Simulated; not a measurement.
# DyPbC: one candidate of a structure search

Aim: relax a trial structure of DyPbC and see where it ends.

Program: an electronic-structure code. Level of theory: DFT PBE, scalar-relativistic, plane waves, PAW; 4f electrons in the core of a trivalent norm-conserving potential. These are calculated values, not measurements.

### Step 1. Starting point

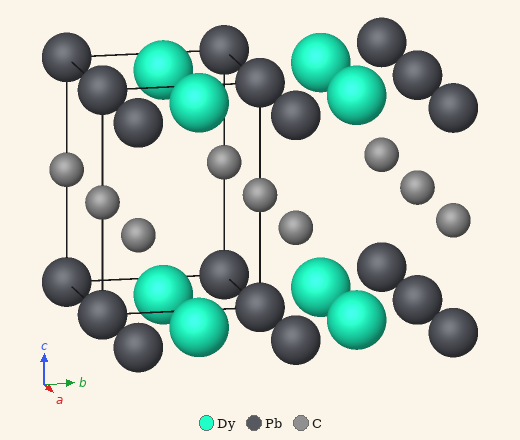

The starting structure, seen slightly off an axis (dysprosium teal, lead dark grey, carbon grey). 2×2×1 cells are drawn. Atoms on the faces are drawn again on the opposite ones.

Coordinates:

```
Dy Pb C
1.0
     3.90090    0.00000    0.00000
     0.00000    3.90090    0.00000
     0.00000    0.00000    5.54786
Dy Pb C
1 1 1
Direct
  0.50000 0.50000 0.00000
  0.00000 0.00000 0.00000
  0.00000 0.00000 0.50000
```

A structure generator made this guess: random cell by space group and Wyckoff sites (P4/mmm, No. 123). The dimensions are guesses.

### Step 2. The guess as it stands, on a coarse mesh

File input.yaml:

```yaml
crystal:
  lattice:
    - [3.90090416, 0.0, 0.0]
    - [0.0, 3.90090416, 0.0]
    - [0.0, 0.0, 5.54785964]
  atoms:
    - { symbol: Dy, position: [0.5, 0.5, 0.0] }
    - { symbol: Pb, position: [0.0, 0.0, 0.0] }
    - { symbol: C, position: [0.0, 0.0, 0.5] }
basis:
  ecutwfc: 630
kpoints:
  mp_grid: { grid: [4, 4, 4] }
hamiltonian:
  xc: pbe
  pseudopotentials:
    kind: paw
    paw: { Dy: "pseudopotentials/pbe/nc/lanthanide_3plus/Dy.nc.paw" }
scf:
  occupations: { method: gaussian, width: 0.1 }
  lower_state_search: "off"
output:
  forces: true
  stress: true
  eigenvalues: true
```

Run with:

```console
dft run input.yaml --threads 1 --pin off --max-ram 2560MiB --backend cpu --events-out ev --progress --plain --runs-dir out
```

Log (excerpt; [...] marks lines left out):

```text
Warning: RAYON_NUM_THREADS=1 ignored (pool sized by the plan → 1); use --threads N
Dy: read from a norm-conserving record beside PAW files; such a site has no one-centre terms, and under a hybrid no exact exchange with its core (scaled_semilocal), whatever hamiltonian.pseudopotentials.frozen_core_exchange says
[...]
Pseudopotentials: kind: paw
Pseudopotential: Dy, nc, valence charge 11, recommended cutoff 625.861884 eV (normal), <dir>
Pseudopotential: Pb, paw, valence charge 14, recommended cutoff 420 eV (normal), Pb.paw
Pseudopotential: C, paw, valence charge 4, recommended cutoff 420 eV (normal), C.paw
Functional definition: PBE
[...]
Crystal: 3 atoms, lattice volume = 84.422 Å³
[...]
Free energy (F): -13331.204042 eV
[...]
E sigma→0 (E₀):  -13331.196743 eV
Entropy (-TS):   -0.014598 eV (-4.866 meV/atom)
Fermi energy:    7.238661 eV
[...]
--- Forces (eV/Å), atoms counted from 1 ---
  atom   1  Dy     0.00000000    -0.00000000    -0.00000000
  atom   2  Pb    -0.00000000     0.00000000     0.00000000
  atom   3  C      0.00000000     0.00000000     0.00000000
[...]
--- Stress (GPa, compression-positive) ---
       21.464049      -0.000000      -0.000000
       -0.000000      21.464049      -0.000000
       -0.000000      -0.000000     -15.875867
  P = ⅓ Tr σ = 9.0174 GPa (90.174 kbar)
--- Band table (eV; the first three rows and the last of 18) ---
  k-point 0: bands = ["-40.4616", "-16.4271", "-16.2783", "-16.2783", "-9.7088", "-9.5726", "-9.4110", "-9.3061", "-9.3061", "-3.1729", "-0.0879", "4.4909", "7.4460", "7.6263", "7.6263", "8.7618", "10.2787", "10.2787", "10.7684"]
[...]
```

It took 3.9 s on 1 thread of Arm Neoverse V2, shared host; peak memory 0.35 GiB.

From the probe: pressure 9.0 GPa, largest force 0.00 eV/Å, gap on this mesh none (metal). A cheap, loose relaxation comes first.

### Step 3. Rough relaxation on the coarse mesh

Edit input.yaml of step 2 so:

```diff
@@ -25 +25,6 @@
   eigenvalues: true
+relax:
+  adjacent_minimum: "off"
+  f_tol: 0.04
+  max_steps: 70
+  cell: { stress_tol: 0.4 }
```

Run with:

```console
dft run input.yaml --threads 1 --pin off --max-ram 2560MiB --backend cpu --events-out ev --progress --plain --runs-dir out
```

Log:

```text
Warning: RAYON_NUM_THREADS=1 ignored (pool sized by the plan → 1); use --threads N
Dy: read from a norm-conserving record beside PAW files; such a site has no one-centre terms, and under a hybrid no exact exchange with its core (scaled_semilocal), whatever hamiltonian.pseudopotentials.frozen_core_exchange says
Engine: dft, aarch64-unknown-linux-gnu
[... 5 set-up lines as earlier in the session ...]
  parameter kappa = 0.804
  parameter beta = 0.06672455060314922
  exchange = pbe_x(kappa = kappa, mu = beta*pi^2/3)
  correlation = pbe_c(beta = beta)
Crystal: 3 atoms, lattice volume = 84.422 Å³
Basis set: ecut = 630 eV, 2991 PW (Γ), exchange–correlation on 64×64×96 points (8 copies of the dense FFT grid, shifted against one another)
Bands: 19, of which v1, the nominal top of the filled ones, is band 15 counted from 1 (14 counted from 0)
Symmetry: 16 space group operations
Space group: P4/mmm (ITA 123), of the structure as read, at distance tolerance 4.4e-5 Å
k-points: 18 of 64
Non-local potential: Dy, projectors of the file, l = 0: 2, l = 1: 2, l = 2: 2, l = 3: 1
Non-local potential: Pb, projectors of the file, l = 0: 2, l = 1: 2, l = 2: 2, l = 3: 2
Non-local potential: C, projectors of the file, l = 0: 2, l = 1: 2, l = 2: 1
PAW form: soft (Blöchl's): semilocal exchange-correlation on the pseudo side does not see the compensation charge
PAW one-centre angular grid: Pb, 590 points (default); XC on 64 Gauss nodes
PAW one-centre angular grid: C, 110 points (default); XC on 64 Gauss nodes
Initial density: superposition of atomic densities (chi_scale 0.1, normalization cell, long waves kept (reshape's long-wave potential 0.00 eV rms))
Initial wavefunctions: pseudopotential atomic-orbital guess
Functional: x = pbe(κ = 0.804, μ = 0.2195149727645171), c = pbe(β = 0.06672455060314922)
SCF iter   1: F=—  HF=-13333.580441 eV  |F-HF|=—  |Δ(HF+E_count)|=         —  Δρ=7.64e-2  dr2=1.54e1  ethr=3.10e-3  ⟨swp⟩=6.8  Hψ=1992  notcnv=0
preconditioner: auto → Resta (q_TF=auto, 2.283 Å⁻¹)  ε∞=3.8  [insulator: Δε(μ)=0.127 eV  Ē_g=11.088 eV  σ=0.100 eV  W_gap=0.63  n_scr=20 (ndim 8)  ℏωp=18.5 eV  f_vac=0.004  D(μ)=2.45/eV (n_scr^D=20)  ε∞_Penn≈3.8]
SCF iter   2: F=—  HF=-13333.062684 eV  |F-HF|=—  |Δ(HF+E_count)|=   5.18e-1  Δρ=1.07e-1  dr2=2.57e1  ethr=3.10e-3  ⟨swp⟩=4.8  Hψ=1070  notcnv=0  defer=5
preconditioner: auto → Kerker (q_TF=auto, 2.283 Å⁻¹)  [metal: Δε(μ)=0.045 eV  Ē_g=11.481 eV  σ=0.100 eV  W_gap=0.24  n_scr=20 (ndim 8)  ℏωp=18.5 eV  f_vac=0.001  D(μ)=3.89/eV (n_scr^D=36)]
SCF iter   3: F=—  HF=-13331.365162 eV  |F-HF|=—  |Δ(HF+E_count)|=    1.70e0  Δρ=2.24e-2  dr2=9.70e-1  ethr=3.10e-3  ⟨swp⟩=3.9  Hψ=795  notcnv=0  defer=6
SCF iter   4: F=—  HF=-13331.315160 eV  |F-HF|=—  |Δ(HF+E_count)|=   5.00e-2  Δρ=2.47e-2  dr2=1.31e0  ethr=3.10e-3  ⟨swp⟩=3.3  Hψ=649  notcnv=0  defer=5
SCF iter   5: F=—  HF=-13331.233051 eV  |F-HF|=—  |Δ(HF+E_count)|=   8.21e-2  Δρ=1.38e-2  dr2=3.82e-1  ethr=3.10e-3  ⟨swp⟩=1.9  Hψ=462  notcnv=0  defer=2
SCF iter   6: F=—  HF=-13331.205060 eV  |F-HF|=—  |Δ(HF+E_count)|=   2.80e-2  Δρ=5.12e-3  dr2=5.08e-2  ethr=1.32e-3  ⟨swp⟩=2.7  Hψ=544  notcnv=0  defer=1
SCF iter   7: F=—  HF=-13331.203977 eV  |F-HF|=—  |Δ(HF+E_count)|=   1.08e-3  Δρ=9.37e-4  dr2=1.53e-3  ethr=1.75e-4  ⟨swp⟩=2.2  Hψ=517  notcnv=0  defer=1
SCF iter   8: F=—  HF=-13331.204266 eV  |F-HF|=—  |Δ(HF+E_count)|=   2.89e-4  Δρ=1.03e-3  dr2=2.19e-3  ethr=5.26e-6  ⟨swp⟩=2.9  Hψ=680  notcnv=0  defer=1
SCF iter   9: F=—  HF=-13331.204077 eV  |F-HF|=—  |Δ(HF+E_count)|=   1.88e-4  Δρ=3.98e-4  dr2=3.43e-4  ethr=5.26e-6  ⟨swp⟩=1.8  Hψ=416  notcnv=0  defer=1
SCF iter  10: F=—  HF=-13331.204048 eV  |F-HF|=—  |Δ(HF+E_count)|=   2.98e-5  Δρ=5.61e-5  dr2=5.75e-6  ethr=1.18e-6  ⟨swp⟩=2.0  Hψ=456  notcnv=0  defer=1
SCF iter  11: F=—  HF=-13331.204042 eV  |F-HF|=—  |Δ(HF+E_count)|=   5.81e-6  Δρ=1.59e-5  dr2=1.94e-7  ethr=1.98e-8  ⟨swp⟩=2.9  Hψ=697  notcnv=0  defer=1
SCF iter  12: F=-13331.204042 eV  HF=-13331.204042 eV  |F-HF|=3.96e-8  |Δ(HF+E_count)|=   2.79e-8  Δρ=7.70e-6  dr2=6.52e-8  ethr=3.45e-10  ⟨swp⟩=9.8  Hψ=2055  notcnv=0
SCF 1 converged in 12 iterations: F = -13331.204042 eV  dr2 = 6.52e-8
relax step   1: F+E_penalty+E_count = -13331.20404175 eV  Δ(F+E_penalty+E_count) = +0.000e0 eV  max|allowed force component| = 8.855e-29 eV/Å  Δτ_max = 0.0000 Å  P = +9.017 GPa  Ω = 84.422 Å³  (12 SCF iters, dr2 threshold 1.00e-7 eV, accepted)
Crystal: 3 atoms, lattice volume = 89.377 Å³
Basis set: ecut = 630 eV, 3185 PW (Γ), exchange–correlation on 64×64×96 points (8 copies of the dense FFT grid, shifted against one another)
Initial density: handed on by an earlier stage of this run
Initial wavefunctions: those handed on with the density
SCF iter   1: F=—  HF=-13332.419112 eV  |F-HF|=—  |Δ(HF+E_count)|=         —  Δρ=2.15e-2  dr2=1.33e0  ethr=3.10e-3  ⟨swp⟩=9.0  Hψ=2150  notcnv=0
preconditioner: auto → Resta (q_TF=auto, 2.262 Å⁻¹)  ε∞=3.4  [insulator: Δε(μ)=0.141 eV  Ē_g=11.613 eV  σ=0.100 eV  W_gap=0.55  n_scr=18 (ndim 8)  ℏωp=18.0 eV  f_vac=0.008  D(μ)=2.48/eV (n_scr^D=18)  ε∞_Penn≈3.4]
SCF iter   2: F=—  HF=-13332.290448 eV  |F-HF|=—  |Δ(HF+E_count)|=   1.29e-1  Δρ=4.28e-3  dr2=1.30e-2  ethr=3.10e-3  ⟨swp⟩=2.6  Hψ=600  notcnv=0  defer=3
preconditioner: auto → Kerker (q_TF=auto, 2.262 Å⁻¹)  [metal: Δε(μ)=0.038 eV  Ē_g=11.534 eV  σ=0.100 eV  W_gap=0.21  n_scr=18 (ndim 8)  ℏωp=18.0 eV  f_vac=0.011 (ignored in choosing the arm: the first look at the density read no void)  D(μ)=3.48/eV (n_scr^D=28)]
SCF iter   3: F=—  HF=-13332.288248 eV  |F-HF|=—  |Δ(HF+E_count)|=   2.20e-3  Δρ=2.46e-3  dr2=4.87e-3  ethr=4.50e-5  ⟨swp⟩=2.4  Hψ=592  notcnv=0  defer=3
SCF iter   4: F=—  HF=-13332.287665 eV  |F-HF|=—  |Δ(HF+E_count)|=   5.83e-4  Δρ=5.41e-4  dr2=3.99e-4  ethr=1.68e-5  ⟨swp⟩=2.6  Hψ=552  notcnv=0  defer=3
SCF iter   5: F=—  HF=-13332.287683 eV  |F-HF|=—  |Δ(HF+E_count)|=   1.80e-5  Δρ=1.87e-4  dr2=1.04e-4  ethr=1.38e-6  ⟨swp⟩=2.2  Hψ=539  notcnv=0  defer=3
SCF iter   6: F=—  HF=-13332.287736 eV  |F-HF|=—  |Δ(HF+E_count)|=   5.29e-5  Δρ=9.05e-5  dr2=1.65e-5  ethr=3.58e-7  ⟨swp⟩=2.5  Hψ=568  notcnv=0  defer=3
SCF iter   7: F=—  HF=-13332.287737 eV  |F-HF|=—  |Δ(HF+E_count)|=   1.03e-6  Δρ=3.12e-5  dr2=2.04e-6  ethr=5.70e-8  ⟨swp⟩=2.2  Hψ=600  notcnv=0  defer=3
SCF iter   8: F=—  HF=-13332.287737 eV  |F-HF|=—  |Δ(HF+E_count)|=   3.04e-7  Δρ=1.22e-5  dr2=3.01e-7  ethr=1.03e-9  ⟨swp⟩=9.7  Hψ=1900  notcnv=0
SCF iter   9: F=-13332.287737 eV  HF=-13332.287737 eV  |F-HF|=5.71e-9  |Δ(HF+E_count)|=   4.18e-8  Δρ=1.87e-6  dr2=4.31e-9  ethr=1.03e-9  ⟨swp⟩=6.2  Hψ=1425  notcnv=0
the search or the solves at the SCF's close seem to have found levels that the self-consistency loop had missed (the run counts 1). By its estimate they hold under 1e-12 electrons; where the run keeps them, the occupations were computed again with them
SCF 2 converged in 9 iterations: F = -13332.287737 eV  dr2 = 4.31e-9
relax step   2: F+E_penalty+E_count = -13332.28773745 eV  Δ(F+E_penalty+E_count) = -1.084e0 eV  max|allowed force component| = 1.152e-29 eV/Å  Δτ_max = 0.0000 Å  P = +1.790 GPa  Ω = 89.377 Å³  energy of the carried Pulay correction = -1.442e-3 eV  (9 SCF iters, dr2 threshold 3.00e-7 eV, accepted)
Crystal: 3 atoms, lattice volume = 88.015 Å³
Basis set: ecut = 630 eV, 3173 PW (Γ), exchange–correlation on 64×64×96 points (8 copies of the dense FFT grid, shifted against one another)
iter 1 solved again at ethr=1.45e-3 eV; its pass at ethr=3.10e-3 eV (dr2=4.20e-1 eV) is discarded
SCF iter   1: F=—  HF=-13332.838066 eV  |F-HF|=—  |Δ(HF+E_count)|=         —  Δρ=1.30e-2  dr2=4.17e-1  ethr=1.45e-3  ⟨swp⟩=1.8  Hψ=2592  notcnv=0
preconditioner: auto → Kerker (q_TF=auto, 2.267 Å⁻¹)  [metal: Δε(μ)=0.047 eV  Ē_g=11.535 eV  σ=0.100 eV  W_gap=0.25  n_scr=18 (ndim 8)  ℏωp=18.1 eV  f_vac=0.000  D(μ)=3.11/eV (n_scr^D=28)]
SCF iter   2: F=—  HF=-13332.800132 eV  |F-HF|=—  |Δ(HF+E_count)|=   3.79e-2  Δρ=5.02e-3  dr2=5.60e-2  ethr=1.44e-3  ⟨swp⟩=2.5  Hψ=525  notcnv=0
preconditioner: auto → Resta (q_TF=auto, 2.267 Å⁻¹)  ε∞=3.5  [insulator: Δε(μ)=0.140 eV  Ē_g=11.481 eV  σ=0.100 eV  W_gap=0.64  n_scr=18 (ndim 8)  ℏωp=18.1 eV  f_vac=0.000  D(μ)=3.14/eV (n_scr^D=28)  ε∞_Penn≈3.5]
SCF iter   3: F=—  HF=-13332.794130 eV  |F-HF|=—  |Δ(HF+E_count)|=   6.00e-3  Δρ=1.21e-3  dr2=2.42e-3  ethr=1.93e-4  ⟨swp⟩=2.1  Hψ=459  notcnv=0
SCF iter   4: F=—  HF=-13332.794370 eV  |F-HF|=—  |Δ(HF+E_count)|=   2.41e-4  Δρ=2.35e-4  dr2=9.06e-5  ethr=8.35e-6  ⟨swp⟩=2.6  Hψ=598  notcnv=0
SCF iter   5: F=—  HF=-13332.794469 eV  |F-HF|=—  |Δ(HF+E_count)|=   9.88e-5  Δρ=5.77e-5  dr2=6.83e-6  ethr=3.12e-7  ⟨swp⟩=2.7  Hψ=583  notcnv=0
SCF iter   6: F=—  HF=-13332.794474 eV  |F-HF|=—  |Δ(HF+E_count)|=   4.95e-6  Δρ=2.70e-5  dr2=1.13e-6  ethr=2.35e-8  ⟨swp⟩=2.6  Hψ=616  notcnv=0
SCF iter   7: F=-13332.794474 eV  HF=-13332.794474 eV  |F-HF|=3.23e-8  |Δ(HF+E_count)|=   2.80e-8  Δρ=6.80e-6  dr2=5.64e-8  ethr=1.03e-9  ⟨swp⟩=9.6  Hψ=1942  notcnv=0
SCF 3 converged in 7 iterations: F = -13332.794474 eV  dr2 = 5.64e-8
relax step   3: F+E_penalty+E_count = -13332.79447388 eV  Δ(F+E_penalty+E_count) = -5.067e-1 eV  max|allowed force component| = 2.966e-30 eV/Å  Δτ_max = 0.0000 Å  P = +0.657 GPa  Ω = 88.015 Å³  energy of the carried Pulay correction = -1.246e-3 eV  (7 SCF iters, dr2 threshold 3.00e-7 eV, accepted)
[... 12 lines left out ...]
relax step   4: F+E_penalty+E_count = -13333.09568828 eV  Δ(F+E_penalty+E_count) = -3.012e-1 eV  max|allowed force component| = 8.875e-30 eV/Å  Δτ_max = 0.0000 Å  P = +0.821 GPa  Ω = 85.983 Å³  energy of the carried Pulay correction = -8.644e-4 eV  (7 SCF iters, dr2 threshold 3.00e-7 eV, accepted)
[... 12 lines left out ...]
relax step   5: F+E_penalty+E_count = -13333.13238381 eV  Δ(F+E_penalty+E_count) = -3.670e-2 eV  max|allowed force component| = 1.604e-29 eV/Å  Δτ_max = 0.0000 Å  P = -1.767 GPa  Ω = 90.486 Å³  energy of the carried Pulay correction = -2.098e-3 eV  (7 SCF iters, dr2 threshold 3.00e-7 eV, accepted)
[... 12 lines left out ...]
relax step   6: F+E_penalty+E_count = -13333.15264965 eV  Δ(F+E_penalty+E_count) = -2.027e-2 eV  max|allowed force component| = 2.087e-30 eV/Å  Δτ_max = 0.0000 Å  P = -0.030 GPa  Ω = 87.137 Å³  energy of the carried Pulay correction = -1.247e-3 eV  (7 SCF iters, dr2 threshold 3.00e-7 eV, accepted)
Basis set: ecut = 630 eV, 3107 PW (Γ), exchange–correlation on 72×72×80 points (8 copies of the dense FFT grid, shifted against one another)
Initial wavefunctions: pseudopotential atomic-orbital guess (no wavefunctions were taken with the density)
iter 1 solved again at ethr=1.83e-7 eV; its pass at ethr=3.10e-3 eV (dr2=5.31e-5 eV) is discarded
SCF iter   1: F=—  HF=-13333.166962 eV  |F-HF|=—  |Δ(HF+E_count)|=         —  Δρ=6.79e-4  dr2=3.63e-5  ethr=1.83e-7  ⟨swp⟩=5.6  Hψ=3375  notcnv=0
preconditioner: auto → Kerker (q_TF=auto, 2.271 Å⁻¹)  [metal: Δε(μ)=0.065 eV  Ē_g=11.536 eV  σ=0.100 eV  W_gap=0.36  n_scr=18 (ndim 8)  ℏωp=18.2 eV  f_vac=0.000  D(μ)=3.95/eV (n_scr^D=28)]
SCF iter   2: F=—  HF=-13333.167018 eV  |F-HF|=—  |Δ(HF+E_count)|=   5.61e-5  Δρ=3.54e-4  dr2=9.72e-6  ethr=1.25e-7  ⟨swp⟩=1.5  Hψ=413  notcnv=0
SCF iter   3: F=—  HF=-13333.167042 eV  |F-HF|=—  |Δ(HF+E_count)|=   2.45e-5  Δρ=8.90e-6  dr2=2.90e-8  ethr=3.35e-8  ⟨swp⟩=2.2  Hψ=608  notcnv=0
SCF iter   4: F=—  HF=-13333.167041 eV  |F-HF|=—  |Δ(HF+E_count)|=   1.55e-6  Δρ=2.63e-6  dr2=5.74e-9  ethr=9.99e-11  ⟨swp⟩=3.2  Hψ=725  notcnv=0
iter 5 did not close the SCF: its close was put off for the readings that it lacked (scf_convergence_deferred on its scf_iter line)
SCF iter   5: F=-13333.167041 eV  HF=-13333.167041 eV  |F-HF|=8.73e-11  |Δ(HF+E_count)|=   2.30e-9  Δρ=7.14e-7  dr2=1.21e-9  ethr=1.98e-11  ⟨swp⟩=2.2  Hψ=560  notcnv=0
SCF iter   6: F=-13333.167041 eV  HF=-13333.167041 eV  |F-HF|=1.82e-12  |Δ(HF+E_count)|=  2.66e-10  Δρ=2.29e-7  dr2=6.29e-11  ethr=4.17e-12  ⟨swp⟩=5.1  Hψ=1812  notcnv=0
SCF 7 converged in 6 iterations: F = -13333.167041 eV  dr2 = 6.29e-11
relax step   7: F+E_penalty+E_count = -13333.16704080 eV  Δ(F+E_penalty+E_count) = -1.439e-2 eV  max|allowed force component| = 3.098e-30 eV/Å  Δτ_max = 0.0000 Å  P = +0.187 GPa  Ω = 87.137 Å³  stress off target by 3.36e-1 GPa  SCF on the basis re-selected at this cell (its energy is not comparable with the rows above)  (6 SCF iters)
basis re-selected at this cell: Δ(F+E_penalty+E_count) = -1.439e-2 eV, ΔP = +0.217 GPa vs the last step (what re-selecting the basis moved, of the pressure what is left beyond the Pulay correction that the steps carried, after the strain that the cell walked since its last selection, with what the two solves' SCF thresholds leave and, on support functions, any second-order correction that the steps lacked; it is no measure of the basis error at this ecutwfc). The dense FFT grid was sized anew with the basis: this SCF ran on 36×36×40 points, the steps before it on 32×32×48, so part of this shift can come from that change (see relax.cell in the input reference). This SCF's stress stands 3.36e-1 GPa from its target on what of the cell is left free (relax.cell.stress_tol is 4.00e-1 GPa) and its largest allowed force component is 3.10e-30 eV/Å (relax.f_tol is 4.00e-2 eV/Å): within both
SCF converged after 6 iterations
Free energy (F): -13333.167041 eV
Harris-Foulkes:  -13333.167041 eV  (|F-HF|=1.82e-12)
Internal energy: -13333.147313 eV  (E = F + TS)
E sigma→0 (E₀):  -13333.157177 eV
Entropy (-TS):   -0.019728 eV (-6.576 meV/atom)
Fermi energy:    7.418739 eV
--- Per-component energies (eV) ---
  E_band       = -237.332070
  E_kinetic    = 655.159077
  E_local      = -2194.236887  (includes V_loc(G=0)·N_el)
  E_nonlocal   = 402.210078
  E_hartree    = 816.328573
  E_xc         = -561.393232
  E_vxc        = -386.298069  (∫ρ·V_xc dr)
  E_paw        = -10507.666557  (= ΣΔE_a)
  E_vpaw       = -346.823089  (= ΣTr[D̂ρ^β])
  E_aug_tail   = 0.000004  (compensation charges beyond the density's cutoff)
  E_ewald      = -1943.548369
  E_smearing   = -0.019728  (= −TS)
  E_closure    = -0.000000  (closes the sum)
  Σ components = -13333.167041   (vs F -13333.167041, Δ=0.00e0)
--- Forces (eV/Å), atoms counted from 1 ---
  atom   1  Dy    -0.00000000    -0.00000000     0.00000000
  atom   2  Pb     0.00000000    -0.00000000     0.00000000
  atom   3  C      0.00000000    -0.00000000     0.00000000
  max |Σ_I F_I| component: 4.91e-30 eV/Å
--- Stress (GPa, compression-positive) ---
        0.335652       0.000000       0.000000
        0.000000       0.335652      -0.000000
        0.000000      -0.000000      -0.111286
  P = ⅓ Tr σ = 0.1867 GPa (1.867 kbar)
--- Band table (eV; the first three rows and the last of 18) ---
  k-point 0: bands = ["-41.3064", "-17.1580", "-16.9533", "-16.9533", "-9.0961", "-9.0697", "-8.9863", "-8.8212", "-8.8212", "-3.5063", "2.1802", "4.1835", "6.5116", "6.5116", "7.4526", "7.4602", "9.6978", "9.8003", "9.8003"]
  k-point 1: bands = ["-41.3062", "-17.1651", "-16.9527", "-16.9527", "-9.0695", "-9.0525", "-8.9860", "-8.8275", "-8.8275", "-3.1421", "0.0636", "6.7228", "6.8237", "6.8237", "7.5451", "8.1171", "9.4904", "9.4904", "9.7244"]
  k-point 2: bands = ["-41.3061", "-17.1722", "-16.9522", "-16.9522", "-9.0693", "-9.0083", "-8.9856", "-8.8338", "-8.8338", "-2.0182", "-1.9335", "7.2652", "7.2652", "7.6365", "8.8064", "9.0402", "9.0402", "9.2453", "9.7516"]
  k-point 17: bands = ["-41.3039", "-17.1639", "-16.9984", "-16.9984", "-9.0676", "-8.9888", "-8.9041", "-8.8480", "-8.8480", "-1.6832", "-1.3132", "6.0727", "6.0727", "6.4866", "6.4866", "9.4253", "10.0529", "10.0529", "10.2888"]
--- Relaxed structure (6 steps of the walk, 6 accepted, 1 SCFs on fresh bases) ---
  F+E_penalty+E_count = -13333.16704080 eV   max|allowed force component| = 3.098e-30 eV/Å   (the final SCF, on the basis selected at the relaxed cell)
  cell:  # Å, volume = 87.1369 Å³
    - [4.313776560791989, -1.3700731156661596e-33, -2.8799684555400936e-33]
    - [-1.3700731156661596e-33, 4.313776560791989, 6.903884059411507e-34]
    - [-4.826576322095827e-33, 9.818692836700828e-34, 4.68259594478673]
  atoms:
    - { symbol: Dy, position: [0.5, 0.5, 2.8908117784138552e-34] }
    - { symbol: Pb, position: [-3.5526154230688157e-34, -1.4318039696253593e-33, -2.8343380303434788e-34] }
    - { symbol: C, position: [6.970954211480088e-34, 1.0343961577673414e-34, 0.49999999999999994] }
```

Run time: 26 s. Hardware: 1 thread of Arm Neoverse V2, shared host; peak memory 0.37 GiB.

Relaxation path:

| step | energy from step 1 (eV/cell) | largest force component (eV/Å) | pressure (GPa) | volume (Å³) |
| --- | --- | --- | --- | --- |
| 1 | 0.0000 | 0.0000 | 9.02 | 84.42 |
| 2 | -1.0837 | 0.0000 | 1.79 | 89.38 |
| 3 | -1.5904 | 0.0000 | 0.66 | 88.01 |
| 4 | -1.8916 | 0.0000 | 0.82 | 85.98 |
| 5 | -1.9283 | 0.0000 | -1.77 | 90.49 |
| 6 | -1.9486 | 0.0000 | -0.03 | 87.14 |
| 7 | -1.9630 | 0.0000 | 0.19 | 87.14 |

Step 1 is the start. Step 7 repeats the geometry before it on a plane-wave basis chosen anew for that cell, so its energy need not be comparable with the rows above.

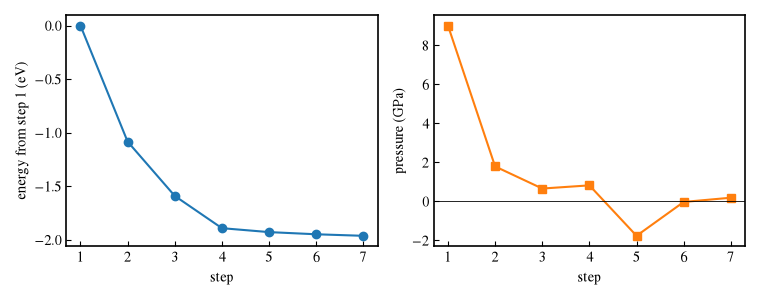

Energy and pressure along the relaxation.

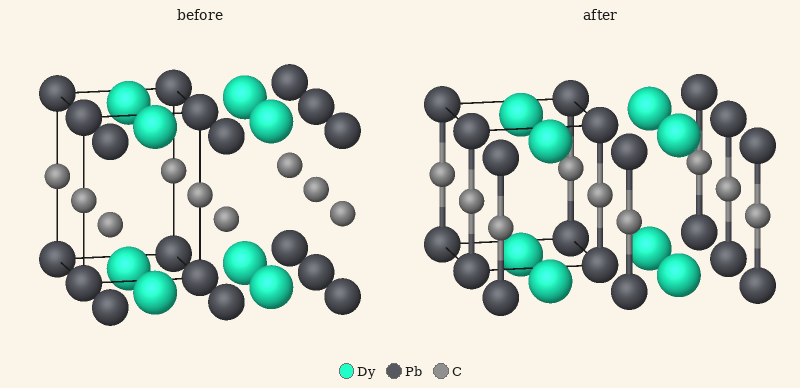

The structure before (left) and after (right) the relaxation, drawn at the same scale.

|  | before | after | change |
| --- | --- | --- | --- |
| a (Å) | 3.901 | 4.314 | +10.6 % |
| b (Å) | 3.901 | 4.314 | +10.6 % |
| c (Å) | 5.548 | 4.683 | -15.6 % |
| volume (Å³/atom) | 28.14 | 29.05 | +3.2 % |
| shortest distance (Å) | 2.758 | 2.341 | -15.1 % |
| space group (0.01 Å) | P4/mmm | P4/mmm | same |

Forces and stress were held to the start's 16 operations: a distortion of lower symmetry was not tested.

(Part 1 of 2 ends here.)
